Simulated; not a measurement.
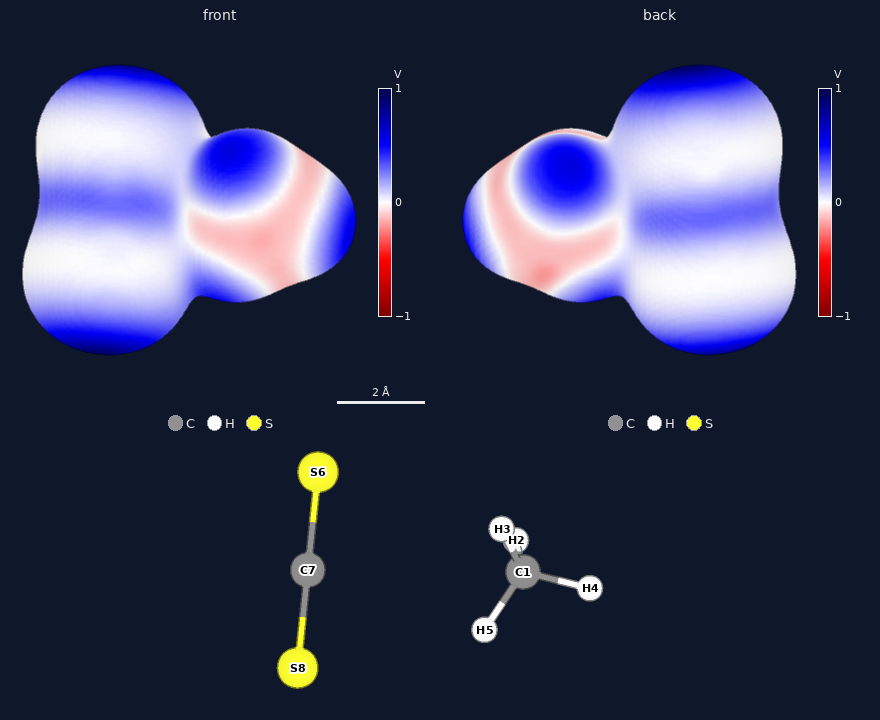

*CH4···CS2 (SMILES C.S=C=S). The molecular electrostatic potential painted on the density surface at 0.002 e/bohr³, seen from the front and from behind; the colour scale runs from red (negative) to blue (positive). The bare structure is drawn below in the same view.*

Geometry: rigid move from PBE0-D4/def2-TZVP.

Theory: RKS PBE0-D4/def2-TZVPPD.

The calculation's input:

```
crystal:
  periodic: [false, false, false]
  atoms:
    - {symbol: C, position_ang: [0.188305, 0.029295, -1.410030]}
    - {symbol: H, position_ang: [-0.895729, 0.087091, -1.314757]}
    - {symbol: H, position_ang: [0.630184, 0.972738, -1.090551]}
    - {symbol: H, position_ang: [0.453027, -0.163615, -2.449430]}
    - {symbol: H, position_ang: [0.564995, -0.778195, -0.782892]}
    - {symbol: S, position_ang: [-1.026427, 1.289398, 1.753154]}
    - {symbol: C, position_ang: [-0.261182, -0.040684, 1.955806]}
    - {symbol: S, position_ang: [0.504810, -1.371393, 2.155881]}
basis:
  gaussian: {orbitals: "def2-TZVPPD.json"}
hamiltonian: {xc: pbe0, dispersion: d4}
output: {orbitals: {seedname: orbitals}}
```

Launched as:

```sh
dft run in.yaml --threads 4 --pin off --events-out ev --progress --plain --max-ram 9574MiB
```

Where is the surface potential most negative and most positive?

The most negative region (about −0.2 V) lies over C1, the most positive (about +0.9 V) over S6 and S8.

Timing: the PBE0-D4/def2-TZVPPD run behind this (8 atoms in its input) took 2.5 s (wall time) on 4 threads of Arm Neoverse V1. The host was shared with other jobs. The program was a development build.
